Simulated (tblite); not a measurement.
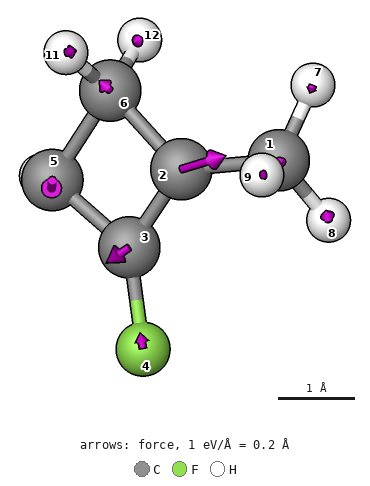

Starting geometry of C5H6F (multiplicity 2) with the computed forces as purple arrows. A ball-and-stick model, seen at a tilt.

The calculation used GFN2-xTB geometry optimisation, gas phase (tblite 0.8.0). 

### Is this structure relaxed? If not, where do the atoms go?

It isn't relaxed: the largest force vector, on a C atom, is 3.86 eV/Å. The final displacements have little in common with the starting forces (cosine between the two patterns 0.27). The largest move after the best rigid fit is that of an H atom, 0.67 Å. Largest moves by element: H 0.67 Å, F 0.45 Å, C 0.28 Å. Some distances before and after: C–C 1.450 → 1.378 Å, C–C 1.323 → 1.388 Å, C–C 1.479 → 1.526 Å, C–H 1.105 → 1.068 Å. Bond angles that change, for instance: C–C–H 110.9° → 133.7°, C–C–H 118.1° → 136.4°, C–C–C 96.8° → 89.3°. Among other motions, torsion angles change about C–C by about 40°. The energy falls by 84.1 kJ/mol in 80 geometry steps. The run took 0.3 s on 1 thread of Arm Neoverse V1, on a shared host.
